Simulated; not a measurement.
## Geometry relaxation, with input and output: AlInSb₂ (part 1 of 2)

AlInSb₂ (P1, 16 atoms in the cell), computed with DFT PBE, scalar-relativistic, plane waves, PAW, no spin polarisation.

The structure was made by swapping elements on the sites of another compound; it need not be a known phase. It belongs to a series of runs on one base structure; here: Al and In exchanged on 2 pairs of sites drawn at random in a supercell of the crystal. Figures and captions count atoms from 1; the log counts them from 0 in places.

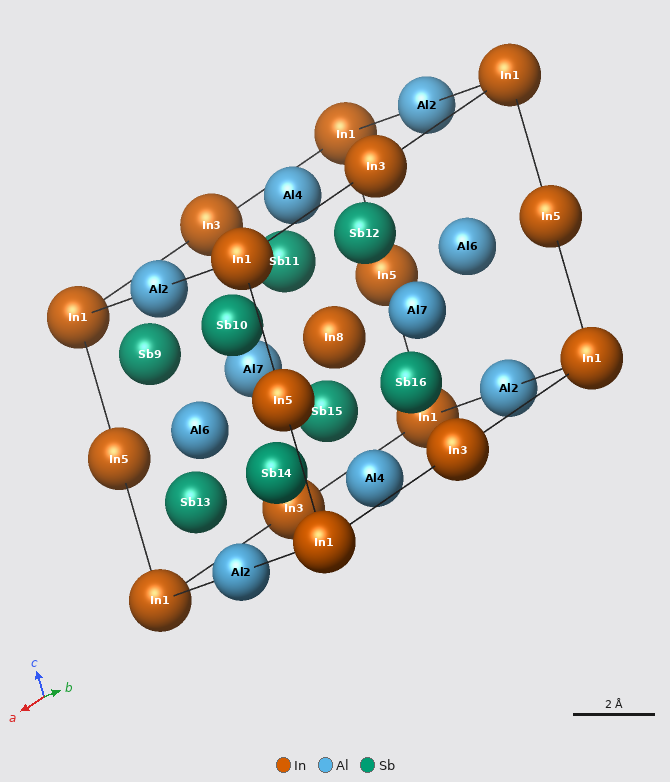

**Figure 1.** The input geometry (spheres-only view of the cell of the calculation, seen at an oblique angle; atoms are numbered from 1 in the order of the input). An atom can appear more than once, as a periodic image.

Input file:
```yaml
crystal:
  lattice:
    - [-9.0766176192, 0.0, 0.0]
    - [0.0, 9.0766176192, 0.0]
    - [4.5383088096, -4.5383088096, -6.4307521679]
  atoms:
    - { symbol: In, position: [0.9995221823, 0.0018210943, 0.0002748913] }
    - { symbol: Al, position: [0.0016704052, 0.4980278082, 0.9996938038] }
    - { symbol: In, position: [0.5009722383, 0.0030570809, 0.003051986] }
    - { symbol: Al, position: [0.505091225, 0.5057809929, 0.0061922796] }
    - { symbol: In, position: [0.9995304464, 0.0022651994, 0.500903282] }
    - { symbol: Al, position: [0.0015786158, 0.4972147848, 0.5004255445] }
    - { symbol: Al, position: [0.4953251726, 0.9937903088, 0.493638322] }
    - { symbol: In, position: [0.4989103775, 0.4975871476, 0.5019656635] }
    - { symbol: Sb, position: [0.8830307586, 0.1326930112, 0.7676010815] }
    - { symbol: Sb, position: [0.8840365087, 0.6359909114, 0.7661326289] }
    - { symbol: Sb, position: [0.382559963, 0.138603556, 0.7690351079] }
    - { symbol: Sb, position: [0.3859415353, 0.6337563147, 0.7690045269] }
    - { symbol: Sb, position: [0.8658056386, 0.119302496, 0.2358200034] }
    - { symbol: Sb, position: [0.8704064802, 0.6208806709, 0.2391279765] }
    - { symbol: Sb, position: [0.3731611446, 0.1166063715, 0.2385177602] }
    - { symbol: Sb, position: [0.3663024931, 0.6153519522, 0.2325228054] }
  symmetry: { detect: false }
basis:
  ecutwfc: 420
kpoints:
  mp_grid: { grid: [2, 2, 2], shift: [0.5, 0.5, 0.5] }
hamiltonian:
  xc: pbe
scf:
  occupations: { method: gaussian, width: 0.1 }
  lower_state_search: "off"
output:
  forces: true
  stress: true
  eigenvalues: true
relax:
  adjacent_minimum: "off"
  f_tol: 0.04
  max_steps: 50
  cell: { stress_tol: 0.3 }
```

Launch command:
```bash
dft run input.yaml --threads 4 --pin off --max-ram 9216MiB --backend cpu --events-out ev --progress --plain --runs-dir out
```

Output:
```
Engine: dft, x86_64-unknown-linux-gnu
Pseudopotentials: kind: paw
Pseudopotential: In, paw, valence charge 13, recommended cutoff 420 eV (normal), In.paw
Pseudopotential: Al, paw, valence charge 3, recommended cutoff 420 eV (normal), Al.paw
Pseudopotential: Sb, paw, valence charge 15, recommended cutoff 420 eV (normal), Sb.paw
Functional definition: PBE
  parameter kappa = 0.804
  parameter beta = 0.06672455060314922
  exchange = pbe_x(kappa = kappa, mu = beta*pi^2/3)
  correlation = pbe_c(beta = beta)
Crystal: 16 atoms, lattice volume = 529.797 Å³
Basis set: ecut = 420 eV, 10417 PW (Γ), exchange–correlation on 128×128×128 points (8 copies of the dense FFT grid, shifted against one another)
Bands: 111, of which v1, the nominal top of the filled ones, is band 92 counted from 1 (91 counted from 0)
Symmetry: 1 space group operations
k-points: 4 of 8 (time reversal used)
Non-local potential: In, projectors of the file, l = 0: 2, l = 1: 2, l = 2: 2, l = 3: 2
Non-local potential: Al, projectors of the file, l = 0: 2, l = 1: 2, l = 2: 1
Non-local potential: Sb, projectors of the file, l = 0: 2, l = 1: 2, l = 2: 2, l = 3: 2
PAW form: soft (Blöchl's): semilocal exchange-correlation on the pseudo side does not see the compensation charge
PAW one-centre angular grid: In, 590 points (default); XC on 64 Gauss nodes
PAW one-centre angular grid: Al, 110 points (default); XC on 64 Gauss nodes
PAW one-centre angular grid: Sb, 590 points (default); XC on 64 Gauss nodes
Initial density: superposition of atomic densities (neutral atoms: chi_scale 0, normalization atom), corrected by the library's trained network
Initial wavefunctions: pseudopotential atomic-orbital guess
Functional: x = pbe(κ = 0.804, μ = 0.2195149727645171), c = pbe(β = 0.06672455060314922)
SCF iter   1: F=—  HF=-76419.009265 eV  |F-HF|=—  |Δ(HF+E_count)|=         —  Δρ=2.39e-3  dr2=6.65e-2  ethr=1.77e-3  ⟨swp⟩=7.5  Hψ=1858  notcnv=0
preconditioner: auto → Resta (q_TF=auto, 2.287 Å⁻¹)  ε∞=3.2  [insulator: Δε(μ)=1.434 eV  Ē_g=11.129 eV  σ=0.100 eV  W_gap=1.00  n_scr=112 (ndim 8)  ℏωp=16.5 eV  f_vac=0.068  D(μ)=0.00/eV (n_scr^D=0)  ε∞_Penn≈3.2]
SCF iter   2: F=—  HF=-76418.991972 eV  |F-HF|=—  |Δ(HF+E_count)|=   1.73e-2  Δρ=1.33e-3  dr2=1.88e-2  ethr=3.62e-5  ⟨swp⟩=2.0  Hψ=522  notcnv=0
SCF iter   3: F=—  HF=-76418.990971 eV  |F-HF|=—  |Δ(HF+E_count)|=   1.00e-3  Δρ=3.74e-4  dr2=1.22e-3  ethr=1.02e-5  ⟨swp⟩=2.0  Hψ=521  notcnv=0
SCF iter   4: F=—  HF=-76418.991184 eV  |F-HF|=—  |Δ(HF+E_count)|=   2.13e-4  Δρ=1.34e-4  dr2=2.02e-4  ethr=6.65e-7  ⟨swp⟩=2.0  Hψ=733  notcnv=0
SCF iter   5: F=—  HF=-76418.991407 eV  |F-HF|=—  |Δ(HF+E_count)|=   2.23e-4  Δρ=4.36e-5  dr2=2.11e-5  ethr=1.10e-7  ⟨swp⟩=2.0  Hψ=521  notcnv=0
SCF iter   6: F=—  HF=-76418.991189 eV  |F-HF|=—  |Δ(HF+E_count)|=   2.18e-4  Δρ=1.76e-5  dr2=3.49e-6  ethr=1.14e-8  ⟨swp⟩=2.0  Hψ=761  notcnv=0
SCF iter   7: F=—  HF=-76418.991192 eV  |F-HF|=—  |Δ(HF+E_count)|=   3.52e-6  Δρ=4.70e-6  dr2=1.51e-7  ethr=1.90e-9  ⟨swp⟩=2.0  Hψ=761  notcnv=0
SCF iter   8: F=-76418.991193 eV  HF=-76418.991193 eV  |F-HF|=6.49e-9  |Δ(HF+E_count)|=   4.39e-7  Δρ=1.32e-6  dr2=1.32e-8  ethr=5.43e-11  ⟨swp⟩=12.5  Hψ=2117  notcnv=0
SCF 1 converged in 8 iterations: F = -76418.991193 eV  dr2 = 1.32e-8
  greatest PAW one-centre occupation: 0.995 electrons in one spin orbital (limit 2), on the Sb atom at site 12 (counted from 0), in its partial waves of l = 2
relax step   1: F+E_penalty+E_count = -76418.99119272 eV  Δ(F+E_penalty+E_count) = +0.000e0 eV  max|allowed force component| = 1.421e0 eV/Å  Δτ_max = 0.0000 Å  P = +0.515 GPa  Ω = 529.797 Å³  (8 SCF iters, dr2 threshold 1.00e-7 eV, accepted)
Crystal: 16 atoms, lattice volume = 533.987 Å³
Initial density: handed on by an earlier stage of this run
Initial wavefunctions: those handed on with the density
iter 1 solved again at ethr=7.97e-5 eV; its pass at ethr=3.10e-3 eV (dr2=1.47e-1 eV) is discarded
SCF iter   1: F=—  HF=-76419.806602 eV  |F-HF|=—  |Δ(HF+E_count)|=         —  Δρ=5.84e-3  dr2=1.50e-1  ethr=7.97e-5  ⟨swp⟩=1.8  Hψ=2269  notcnv=0
preconditioner: auto → Resta (q_TF=auto, 2.284 Å⁻¹)  ε∞=3.2  [insulator: Δε(μ)=1.381 eV  Ē_g=11.046 eV  σ=0.100 eV  W_gap=1.00  n_scr=112 (ndim 8)  ℏωp=16.4 eV  f_vac=0.058  D(μ)=0.00/eV (n_scr^D=0)  ε∞_Penn≈3.2]
SCF iter   2: F=—  HF=-76419.784951 eV  |F-HF|=—  |Δ(HF+E_count)|=   2.17e-2  Δρ=3.11e-3  dr2=3.91e-2  ethr=7.97e-5  ⟨swp⟩=2.0  Hψ=476  notcnv=0
SCF iter   3: F=—  HF=-76419.782075 eV  |F-HF|=—  |Δ(HF+E_count)|=   2.88e-3  Δρ=4.98e-4  dr2=1.46e-3  ethr=2.12e-5  ⟨swp⟩=2.0  Hψ=543  notcnv=0
SCF iter   4: F=—  HF=-76419.782131 eV  |F-HF|=—  |Δ(HF+E_count)|=   5.68e-5  Δρ=1.23e-4  dr2=1.13e-4  ethr=7.93e-7  ⟨swp⟩=3.0  Hψ=812  notcnv=0
SCF iter   5: F=—  HF=-76419.782215 eV  |F-HF|=—  |Δ(HF+E_count)|=   8.37e-5  Δρ=3.71e-5  dr2=1.45e-5  ethr=6.17e-8  ⟨swp⟩=3.0  Hψ=812  notcnv=0
SCF iter   6: F=—  HF=-76419.782226 eV  |F-HF|=—  |Δ(HF+E_count)|=   1.12e-5  Δρ=1.34e-5  dr2=2.26e-6  ethr=7.90e-9  ⟨swp⟩=2.0  Hψ=788  notcnv=0
SCF iter   7: F=-76419.782228 eV  HF=-76419.782227 eV  |F-HF|=1.48e-7  |Δ(HF+E_count)|=   1.04e-6  Δρ=4.21e-6  dr2=1.47e-7  ethr=8.70e-10  ⟨swp⟩=10.0  Hψ=2035  notcnv=0
SCF 2 converged in 7 iterations: F = -76419.782228 eV  dr2 = 1.47e-7
  greatest PAW one-centre occupation: 0.995 electrons in one spin orbital (limit 2), on the Sb atom at site 14 (counted from 0), in its partial waves of l = 2
relax step   2: F+E_penalty+E_count = -76419.78222758 eV  Δ(F+E_penalty+E_count) = -7.910e-1 eV  max|allowed force component| = 2.776e-1 eV/Å  Δτ_max = 0.1950 Å  P = -0.368 GPa  Ω = 533.987 Å³  energy of the carried Pulay correction = -8.183e-4 eV  (7 SCF iters, dr2 threshold 1.60e-6 eV, accepted)
Crystal: 16 atoms, lattice volume = 530.389 Å³
Basis set: ecut = 420 eV, 10389 PW (Γ), exchange–correlation on 128×128×128 points (8 copies of the dense FFT grid, shifted against one another)
iter 1 solved again at ethr=3.17e-6 eV; its pass at ethr=3.10e-3 eV (dr2=5.83e-3 eV) is discarded
SCF iter   1: F=—  HF=-76419.836132 eV  |F-HF|=—  |Δ(HF+E_count)|=         —  Δρ=1.20e-3  dr2=5.84e-3  ethr=3.17e-6  ⟨swp⟩=2.0  Hψ=2497  notcnv=0
preconditioner: auto → Resta (q_TF=auto, 2.287 Å⁻¹)  ε∞=3.2  [insulator: Δε(μ)=1.326 eV  Ē_g=11.057 eV  σ=0.100 eV  W_gap=1.00  n_scr=112 (ndim 8)  ℏωp=16.4 eV  f_vac=0.052  D(μ)=0.00/eV (n_scr^D=0)  ε∞_Penn≈3.2]
SCF iter   2: F=—  HF=-76419.836002 eV  |F-HF|=—  |Δ(HF+E_count)|=   1.31e-4  Δρ=6.71e-4  dr2=1.91e-3  ethr=3.17e-6  ⟨swp⟩=1.0  Hψ=444  notcnv=0
SCF iter   3: F=—  HF=-76419.836171 eV  |F-HF|=—  |Δ(HF+E_count)|=   1.70e-4  Δρ=9.06e-5  dr2=6.10e-5  ethr=1.04e-6  ⟨swp⟩=2.0  Hψ=525  notcnv=0
SCF iter   4: F=—  HF=-76419.835971 eV  |F-HF|=—  |Δ(HF+E_count)|=   2.01e-4  Δρ=2.78e-5  dr2=4.51e-6  ethr=3.32e-8  ⟨swp⟩=2.0  Hψ=652  notcnv=0
SCF iter   5: F=-76419.835975 eV  HF=-76419.835974 eV  |F-HF|=2.12e-7  |Δ(HF+E_count)|=   3.60e-6  Δρ=8.32e-6  dr2=5.86e-7  ethr=8.70e-10  ⟨swp⟩=8.5  Hψ=2016  notcnv=0
SCF 3 converged in 5 iterations: F = -76419.835975 eV  dr2 = 5.86e-7
relax step   3: F+E_penalty+E_count = -76419.83597460 eV  Δ(F+E_penalty+E_count) = -5.375e-2 eV  max|allowed force component| = 5.991e-2 eV/Å  Δτ_max = 0.0344 Å  P = -0.118 GPa  Ω = 530.389 Å³  energy of the carried Pulay correction = -1.159e-4 eV  (5 SCF iters, dr2 threshold 1.60e-6 eV, accepted)
Crystal: 16 atoms, lattice volume = 528.957 Å³
Basis set: ecut = 420 eV, 10339 PW (Γ), exchange–correlation on 128×128×128 points (8 copies of the dense FFT grid, shifted against one another)
iter 1 solved again at ethr=3.81e-7 eV; its pass at ethr=3.10e-3 eV (dr2=7.01e-4 eV) is discarded
SCF iter   1: F=—  HF=-76419.838736 eV  |F-HF|=—  |Δ(HF+E_count)|=         —  Δρ=4.48e-4  dr2=6.74e-4  ethr=3.81e-7  ⟨swp⟩=3.0  Hψ=2186  notcnv=0
preconditioner: auto → Resta (q_TF=auto, 2.288 Å⁻¹)  ε∞=3.2  [insulator: Δε(μ)=1.332 eV  Ē_g=11.068 eV  σ=0.100 eV  W_gap=1.00  n_scr=112 (ndim 8)  ℏωp=16.5 eV  f_vac=0.051  D(μ)=0.00/eV (n_scr^D=0)  ε∞_Penn≈3.2]
SCF iter   2: F=—  HF=-76419.838643 eV  |F-HF|=—  |Δ(HF+E_count)|=   9.25e-5  Δρ=2.23e-4  dr2=1.68e-4  ethr=3.66e-7  ⟨swp⟩=2.0  Hψ=524  notcnv=0
SCF iter   3: F=—  HF=-76419.838439 eV  |F-HF|=—  |Δ(HF+E_count)|=   2.05e-4  Δρ=4.49e-5  dr2=1.05e-5  ethr=9.13e-8  ⟨swp⟩=2.0  Hψ=652  notcnv=0
SCF iter   4: F=—  HF=-76419.838441 eV  |F-HF|=—  |Δ(HF+E_count)|=   2.25e-6  Δρ=8.29e-6  dr2=6.69e-7  ethr=5.70e-9  ⟨swp⟩=2.0  Hψ=756  notcnv=0
SCF iter   5: F=-76419.838441 eV  HF=-76419.838441 eV  |F-HF|=1.07e-7  |Δ(HF+E_count)|=   2.63e-7  Δρ=3.52e-6  dr2=9.55e-8  ethr=1.22e-10  ⟨swp⟩=7.8  Hψ=1894  notcnv=0
SCF 4 converged in 5 iterations: F = -76419.838441 eV  dr2 = 9.55e-8
relax step   4: F+E_penalty+E_count = -76419.83844133 eV  Δ(F+E_penalty+E_count) = -2.467e-3 eV  max|allowed force component| = 6.452e-3 eV/Å  Δτ_max = 0.0195 Å  P = -0.003 GPa  Ω = 528.957 Å³  energy of the carried Pulay correction = +1.648e-4 eV  (5 SCF iters, dr2 threshold 2.24e-7 eV, accepted)
Initial wavefunctions: pseudopotential atomic-orbital guess (no wavefunctions were taken with the density)
iter 1 solved again at ethr=4.55e-7 eV; its pass at ethr=3.10e-3 eV (dr2=8.37e-4 eV) is discarded
SCF iter   1: F=—  HF=-76419.838832 eV  |F-HF|=—  |Δ(HF+E_count)|=         —  Δρ=2.67e-5  dr2=5.85e-7  ethr=4.55e-7  ⟨swp⟩=3.0  Hψ=2951  notcnv=0
eigensolver tolerance schedule: the retry pair's looser diagonalisation over-reported the residual by 1430.34 of it (diagonalisation noise at 0.27 of the residual, at the tolerance the schedule requests for it); recorded, not acted on — ethr = c·dr2/N_el stays at c = 1.0e-1
preconditioner: auto → Resta (q_TF=auto, 2.288 Å⁻¹)  ε∞=3.2  [insulator: Δε(μ)=1.332 eV  Ē_g=11.068 eV  σ=0.100 eV  W_gap=1.00  n_scr=112 (ndim 8)  ℏωp=16.5 eV  f_vac=0.052  D(μ)=0.00/eV (n_scr^D=0)  ε∞_Penn≈3.2]
SCF iter   2: F=—  HF=-76419.838629 eV  |F-HF|=—  |Δ(HF+E_count)|=   2.03e-4  Δρ=1.40e-5  dr2=1.73e-7  ethr=3.18e-10  ⟨swp⟩=3.0  Hψ=822  notcnv=0
SCF iter   3: F=—  HF=-76419.838630 eV  |F-HF|=—  |Δ(HF+E_count)|=   1.53e-6  Δρ=1.16e-6  dr2=7.74e-9  ethr=9.38e-11  ⟨swp⟩=2.0  Hψ=612  notcnv=0
SCF iter   4: F=-76419.838630 eV  HF=-76419.838630 eV  |F-HF|=3.27e-9  |Δ(HF+E_count)|=   5.40e-9  Δρ=4.72e-7  dr2=1.82e-9  ethr=3.13e-12  ⟨swp⟩=8.2  Hψ=1749  notcnv=0
SCF 5 converged in 4 iterations: F = -76419.838630 eV  dr2 = 1.82e-9
relax step   5: F+E_penalty+E_count = -76419.83863044 eV  Δ(F+E_penalty+E_count) = -1.891e-4 eV  max|allowed force component| = 6.460e-3 eV/Å  Δτ_max = 0.0000 Å  P = -0.004 GPa  Ω = 528.957 Å³  stress off target by 1.73e-2 GPa  SCF on the basis re-selected at this cell (its energy is not comparable with the rows above)  (4 SCF iters)
```

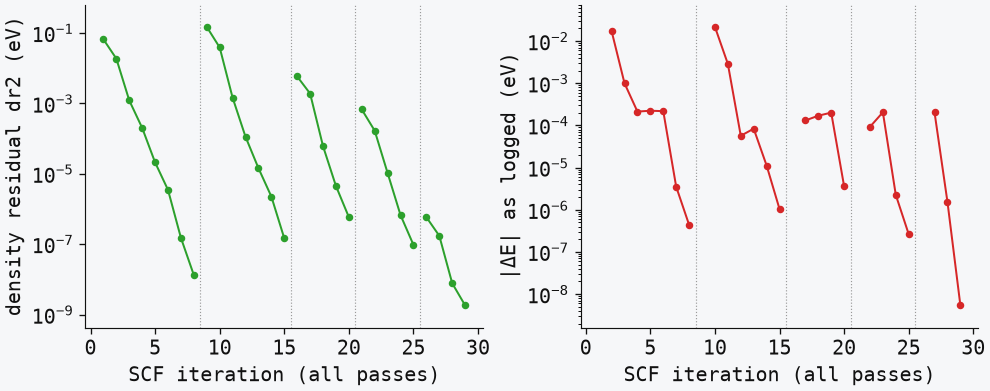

**Figure 2.** Convergence of the self-consistent field: density residual dr2 and size of the energy change against the SCF iteration. The dotted lines part the SCF passes of the relaxation: geometry steps, rejected trials and re-solves on a re-selected basis. The 5 passes take 4 to 8 iterations each, 29 in all.

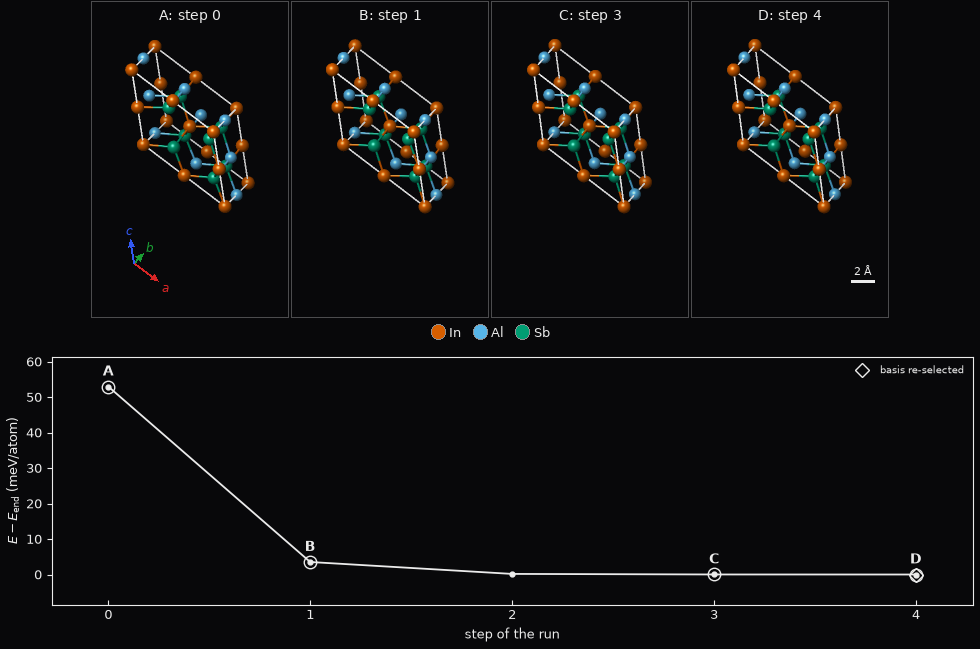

**Figure 3.** Frames of the relaxation (ball-and-stick view of the cell of the calculation, seen slightly off an axis) above the curves, on which the letters mark them (the first geometry is step 0 here and step 1 in the log).

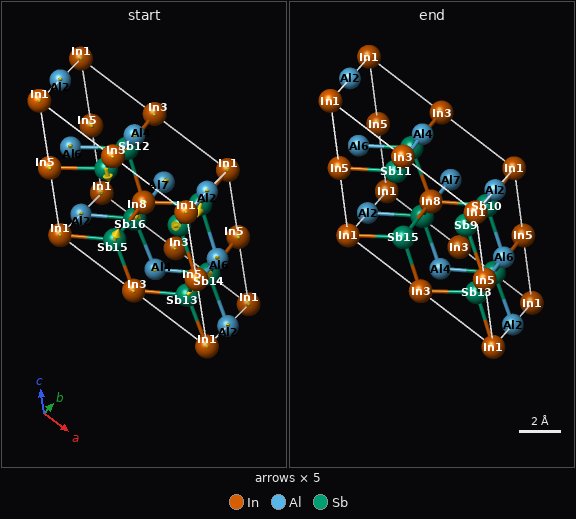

**Figure 4.** Before (left) and after (right) the relaxation, at one scale (ball-and-stick view of the cell of the calculation, seen slightly off an axis). The yellow arrows give the displacements (without the part carried along by the change of the cell), magnified 5 times. The energy falls by 53.0 meV per atom in 3 geometry steps. Largest force component: 1.4 eV/Å at the start, 0.0065 eV/Å at the end. Pressure: 0.52 GPa at the start and 0.00 GPa at the end. The largest moves relative to the cell, 0.17 Å, are those of Sb11, Sb12 and Sb13. By element the largest moves are Sb 0.17 Å, Al 0.06 Å, In 0.04 Å. Cell: a 9.077 → 9.025 Å (−0.6 %), b 9.077 → 9.026 Å (−0.6 %), c 9.086 → 9.025 Å (−0.7 %), α 120.0° → 118.8°, β 120.0° → 118.8°, γ 90.0° → 92.2°. Volume −0.2 %. Distances before and after: Al7–Sb11 2.883 → 2.718 Å, In1–Sb9 2.697 → 2.843 Å, Al6–Sb12 2.852 → 2.718 Å, In1–Sb10 2.714 → 2.844 Å. Among the angles that change: Sb11–Al4–Sb16 106.2° → 114.6°, Sb9–Al2–Sb10 113.6° → 106.1°, In1–Sb13–In3 112.9° → 106.2°. The space group (tolerance 0.01 Å) goes from P1 (No. 1) to C2 (No. 5). A last SCF at the same geometry on a re-selected plane-wave basis shifts the energy by next to nothing (0.0 meV per atom). (Atoms are counted from 1 in the order of the input.)

```
basis re-selected at this cell: Δ(F+E_penalty+E_count) = -1.891e-4 eV, ΔP = -0.001 GPa vs the last step (what re-selecting the basis moved, of the pressure what is left beyond the Pulay correction that the steps carried, after the strain that the cell walked since its last selection, with what the two solves' SCF thresholds leave and, on support functions, any second-order correction that the steps lacked; it is no measure of the basis error at this ecutwfc). This SCF's stress stands 1.73e-2 GPa from its target on what of the cell is left free (relax.cell.stress_tol is 3.00e-1 GPa) and its largest allowed force component is 6.46e-3 eV/Å (relax.f_tol is 4.00e-2 eV/Å): within both
SCF converged after 4 iterations
Free energy (F): -76419.838630 eV
Harris-Foulkes:  -76419.838630 eV  (|F-HF|=3.27e-9)
Internal energy: -76419.838630 eV  (E = F + TS)
E sigma→0 (E₀):  -76419.838630 eV
Fermi energy:    6.661292 eV
--- Per-component energies (eV) ---
  E_band       = -1963.529745
  E_kinetic    = 2711.132824
  E_local      = -21526.688616  (includes V_loc(G=0)·N_el)
  E_nonlocal   = 4414.231598
  E_hartree    = 9457.484820
  E_xc         = -2120.443782
  E_vxc        = -1273.757884  (∫ρ·V_xc dr)
  E_paw        = -55102.202244  (= ΣΔE_a)
  E_vpaw       = -5203.415005  (= ΣTr[D̂ρ^β])
  E_aug_tail   = 0.000082  (compensation charges beyond the density's cutoff)
  E_ewald      = -14253.353313
  E_smearing   = -0.000000  (= −TS)
  E_closure    = -0.000000  (closes the sum)
  Σ components = -76419.838630   (vs F -76419.838630, Δ=0.00e0)
```

Time and hardware: the PBE cell relaxation behind this (16 atoms in its input) took 15 s (wall time) on 4 threads of AMD EPYC 9R45 (Zen 5), with a peak memory of 1.5 GiB. The host was shared with other jobs. The program was a development build.
